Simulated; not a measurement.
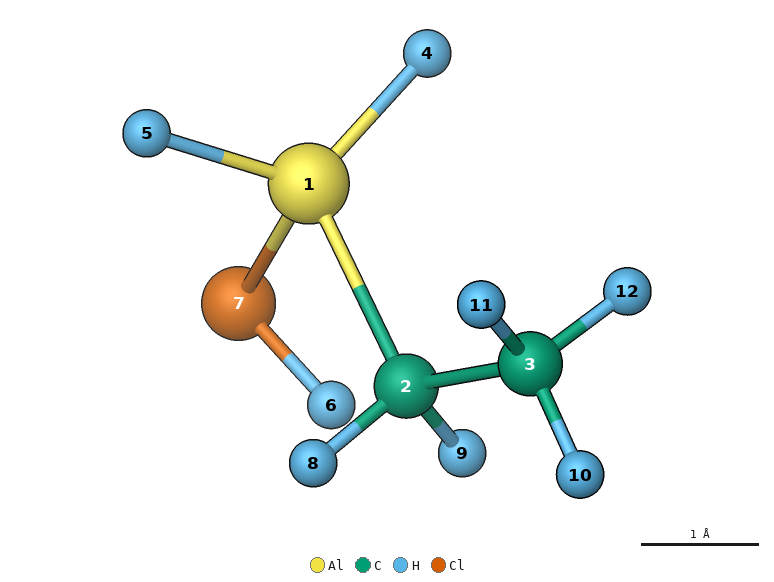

Figure made from data computed with an electronic-structure code.

The view is orthographic, and the bar gives the scale. Geometry: start.

Give an XYZ file in the frame of the picture: x to the right, y up, z towards the viewer, origin at the mean of the atomic positions.

```xyz
12
C2H8AlCl
Al  -0.82   1.16  -0.52
C    0.02  -0.59   0.14
C    1.08  -0.39   1.22
H    0.20   2.27  -1.04
H   -2.22   1.59   0.12
H   -0.63  -0.75  -1.84
Cl  -1.43   0.12  -2.44
H   -0.78  -1.25   0.52
H    0.50  -1.16  -0.69
H    1.51  -1.35   1.58
H    0.66   0.12   2.10
H    1.92   0.23   0.86
```

A run of the PBE0-D4/def2-SVP calculation behind this (12 atoms in its input) took 71 s (wall time) on 4 threads of Arm Neoverse V1. The host was shared, and the program was a development build.
